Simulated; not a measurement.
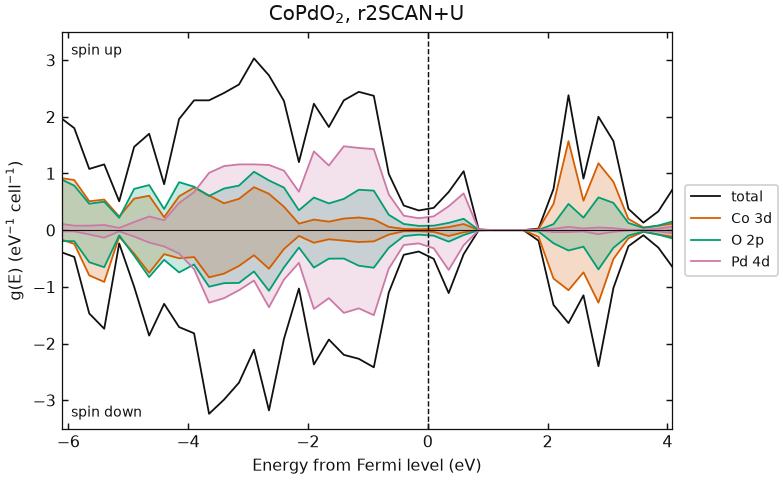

Density of states. Energies are counted from the Fermi level. The partial curves are projected on Löwdin-orthogonalised atomic shells. Spin-down states are drawn negative.

System: CoPdO$_{2}$, space group P1 (No. 1), 4 atoms in the cell, a distorted cell.

```yaml
crystal:
  lattice:
    - [1.43611, 2.52984, -0.01327]
    - [-1.45776, 2.54234, -0.01366]
    - [0.00804, -1.72330, 5.97146]
  atoms:
    - { symbol: Pd, position: [0.91616, 0.05457, 0.95463] }
    - { symbol: Co, position: [0.49406, 0.57668, 0.48645] }
    - { symbol: O, position: [0.14159, 0.18858, 0.32854] }
    - { symbol: O, position: [0.99390, 0.87106, 0.63200] }
```

DFT with r2SCAN, PAW plane waves, Ueff = 5.21 eV on Co d; Ueff = 0.74 eV on Pd d, spin-polarised, 7×7×3 k mesh.

Q: Metal or insulator, and how many states lie at the Fermi level?

A: It is a metal. The density of states at the Fermi level is about 0.81 per eV and cell (mean within 0.25 eV), or 0.2 per atom.

Q: Which states dominate at the Fermi level?

A: By projected weight, the states within 0.3 eV of the Fermi level are Pd 4d (70 %) and O 2p (25 %).

Q: How spin-polarised are the states at the Fermi level?

A: At the Fermi level spin up gives about 0.37 and spin down about 0.44 states per eV, a polarisation (up − down)/(up + down) of about −0.1.

Q: Where is the centre of the Pd 4d band?

A: Over the range shown, the centre of the Pd 4d weight lies 2.1 eV below the Fermi level, and about 90 % of the shell is filled.

The cell is at 6 GPa in this functional.

Run time: the run behind this (4 atoms in its input) took 4.7 min (wall time) on one thread (processor not recorded). The program was a development build.
